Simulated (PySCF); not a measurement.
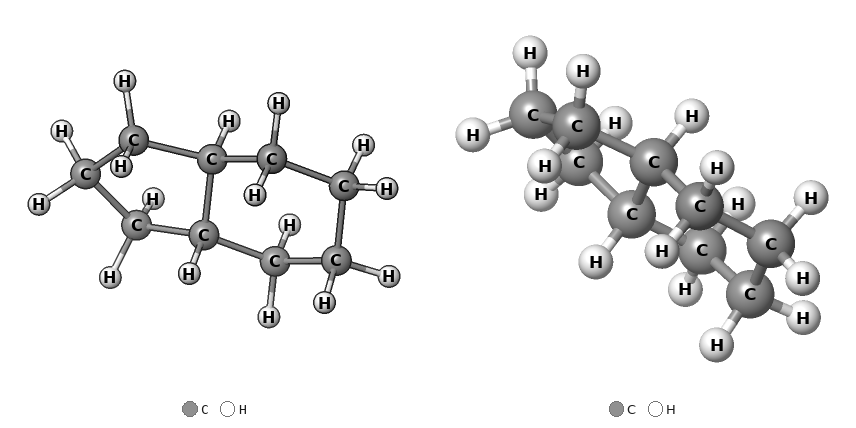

Two views of one molecule.

Description:

Formula C₉H₁₆. SMILES: `C1CC[C@@H]2CCC[C@H]2C1`. Independent rings (smallest set): 1 of 5 members, 1 of 6 members. Coordination: 9 C tetrahedral.

The parts below concern this one geometry. Atoms keep their numbers from picture to picture. Computed geometry: PBE0-D3(BJ)/def2-SVP optimisation. No frequency run is at hand to confirm it as a minimum.

## Geometry

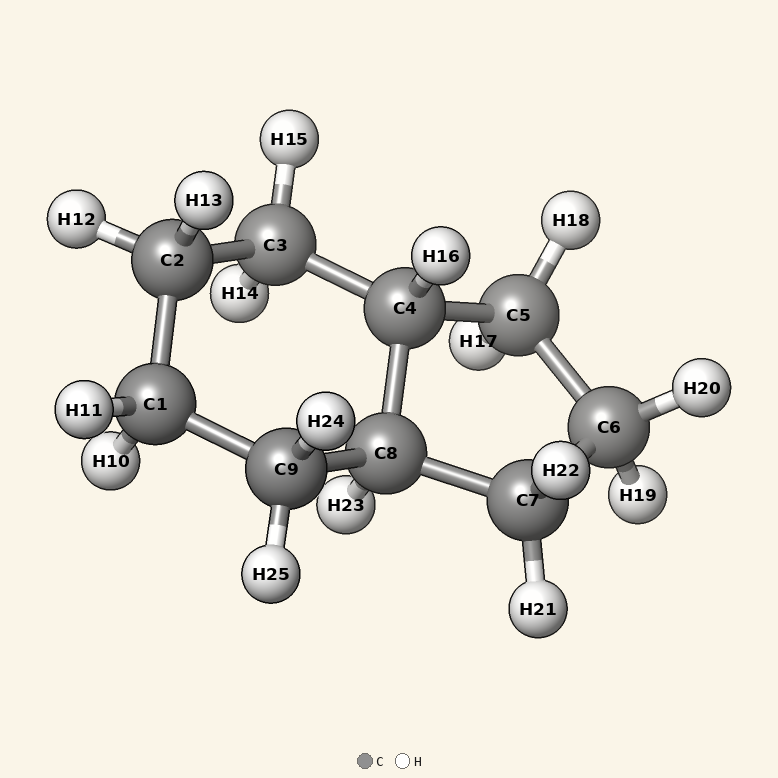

Numbered structure. No frequency run is at hand to confirm it as a minimum.

Give these bond angles: C1–C2–C3, C1–C2–H12, C2–C1–C9, C3–C4–C8, C3–C4–H16, C4–C3–H14, C4–C5–H18, C5–C6–C7, C6–C7–C8, C8–C4–H16, C9–C1–H11, C9–C8–H23.

```tsv
angle	degrees
C1–C2–C3	112.5
C1–C2–H12	109.9
C2–C1–C9	112.5
C3–C4–C8	111.7
C3–C4–H16	107.8
C4–C3–H14	109.0
C4–C5–H18	113.0
C5–C6–C7	106.1
C6–C7–C8	104.4
C8–C4–H16	106.8
C9–C1–H11	110.3
C9–C8–H23	107.8
```

## Electronic properties

No frequency run is at hand to confirm it as a minimum. Properties computed with PBE0/pcSseg-1 in chloroform (IEF-PCM) (PySCF 2.14.0).

What does the calculation give?

- dipole moment: 0.13 D
- HOMO energy (Kohn–Sham orbital): −8.03 eV
- LUMO energy (Kohn–Sham orbital): 1.63 eV
- HOMO–LUMO gap: 9.66 eV

## Bond orders

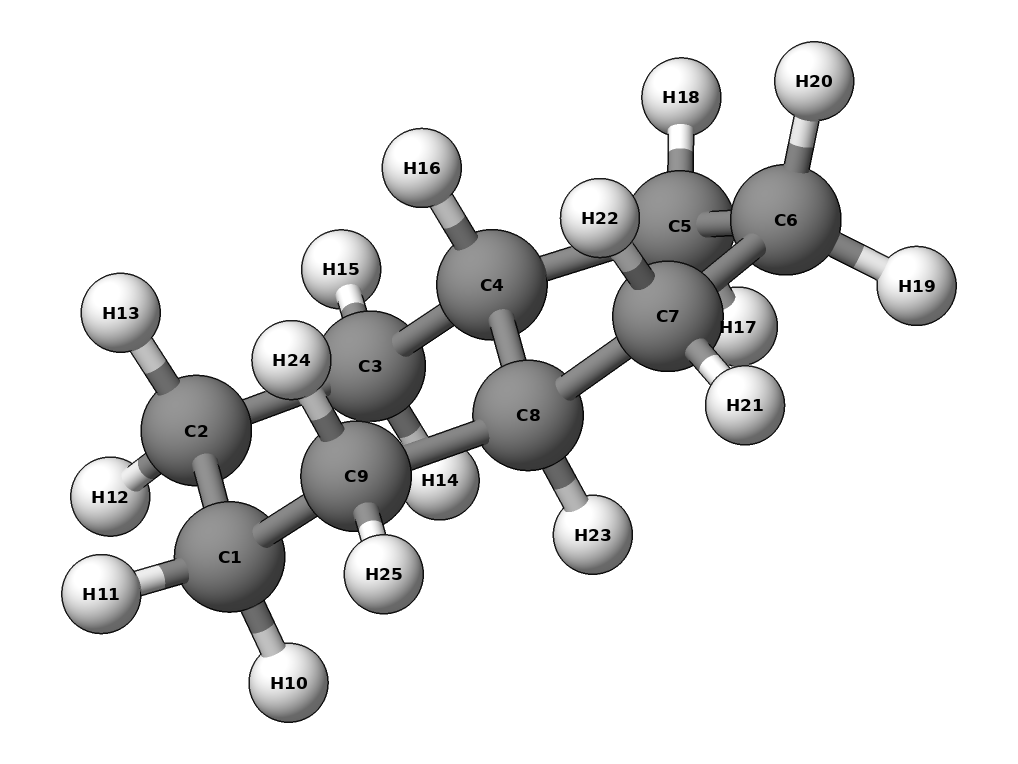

Every bond is drawn as one stick. No frequency run is at hand to confirm it as a minimum. Method: PBE0/pcSseg-1 in chloroform (IEF-PCM) (PySCF 2.14.0).

List the Mayer bond orders of C1–C2, C1–C9, C2–C3, C3–C4, C4–C5, C4–C8, C5–C6, C7–C8, C8–C9 (bonds between heavy atoms, one of each equivalent set). Atoms whose distances differ by more than 0.02 Å in this geometry are listed apart.

```csv
bond,Mayer order,length (Å)
C1–C2,1.04,1.529
C1–C9,1.04,1.529
C2–C3,1.04,1.529
C3–C4,1.01,1.518
C4–C5,1.02,1.526
C4–C8,0.95,1.528
C5–C6,1.04,1.547
C7–C8,1.02,1.525
C8–C9,1.01,1.518
```

## Ring current

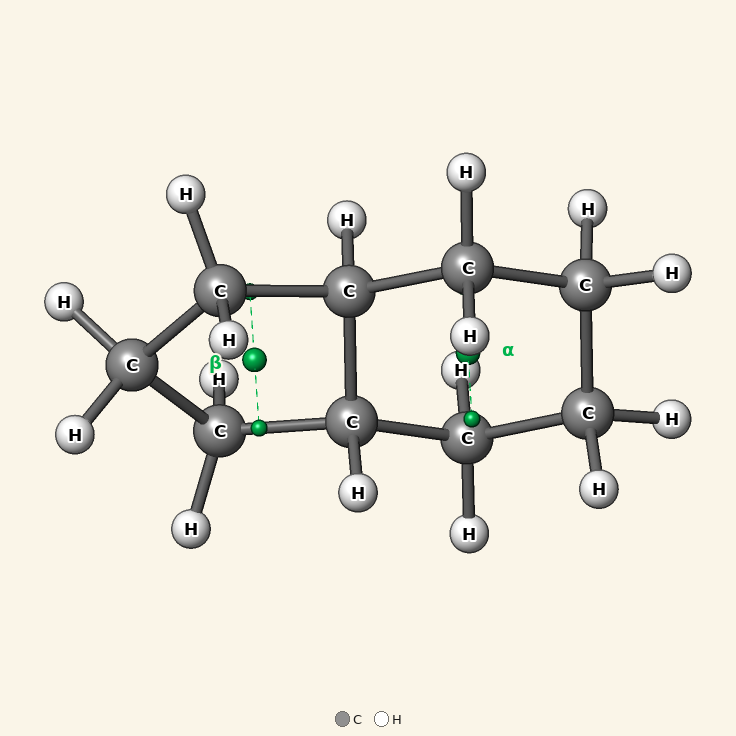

The small points mark where nucleus-independent chemical shifts (NICS) were computed: at the centre of each lettered ring and 1 Å above and below it. No frequency run is at hand to confirm it as a minimum. Properties computed with GIAO PBE0/pcSseg-1 NMR shielding, non-relativistic, IEF-PCM chloroform (PySCF 2.14.0).

Give NICS(0), NICS(1) and the out-of-plane component NICS(1)zz for each ring (means of the two sides).

```tsv
ring	members	NICS(0)	NICS(1)	NICS(1)zz
α	C6	−2.7	−2.7	2.4
β	C5	−5.7	−4.4	−3.1
```

Values in ppm.

Question: What do the values say about the ring currents?

Answer: Ring α: weak, as in a non-aromatic ring. Ring β: weak, as in a non-aromatic ring. NICS is one index among several.

Wall-clock times with 25 atoms in the input: PBE0/pcSseg-1 NMR shielding, 50 s; PBE0-D3(BJ)/def2-SVP geometry optimisation, 82 s. They ran on one thread of Intel Xeon Platinum 8488C. The times give a sense of scale, and aren't a controlled comparison. The hosts were shared with other jobs.
